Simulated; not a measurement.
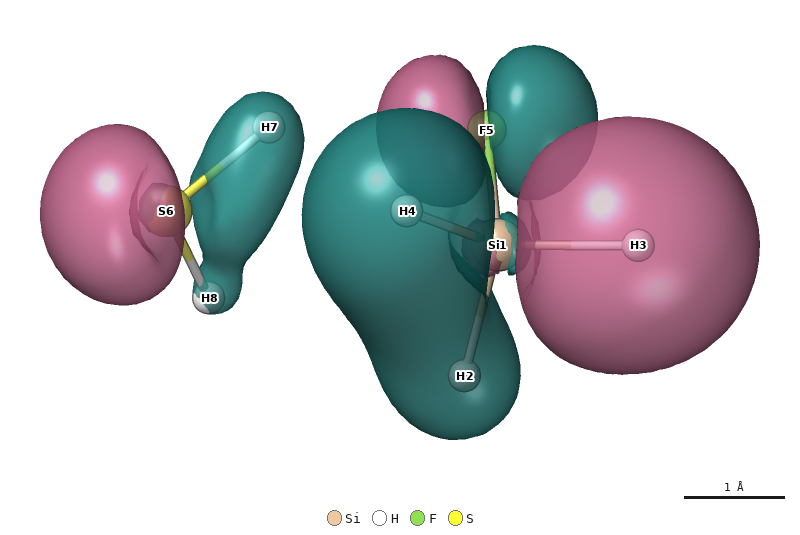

The picture shows: FH3Si···H2S. The HOMO−1 at ±0.08 Å⁻³ᐟ² (teal and pink are the two phases), seen at a tilt.

These are results of RKS B3LYP-D4/def2-SVP, not measurements.

```xyz
8

Si    0.3779    0.0918   -0.1616
H     0.4970    0.1822    1.3156
H     1.7200   -0.1331   -0.7657
H    -0.2472    1.3075   -0.7386
F    -0.5404   -1.2111   -0.5395
S    -3.0559    0.1353    1.2108
H    -2.6122   -0.8081    0.3487
H    -2.5748   -0.5433    2.2780
```

Q: Describe this orbital and give its energy.

A: Its weight (Hirshfeld) is mainly on Si1 (about 30 %), H3 (about 30 %), F5 (about 15 %), H4 (about 10 %) and S6 (about 5 %). Its energy is −9.41 eV.

Cost: the B3LYP-D4/def2-SVP relaxation behind this (8 atoms in its input) took 26 s of wall time on one thread of Arm Neoverse V1, with a peak memory of 0.14 GiB. The host was shared, and the program was a development build.
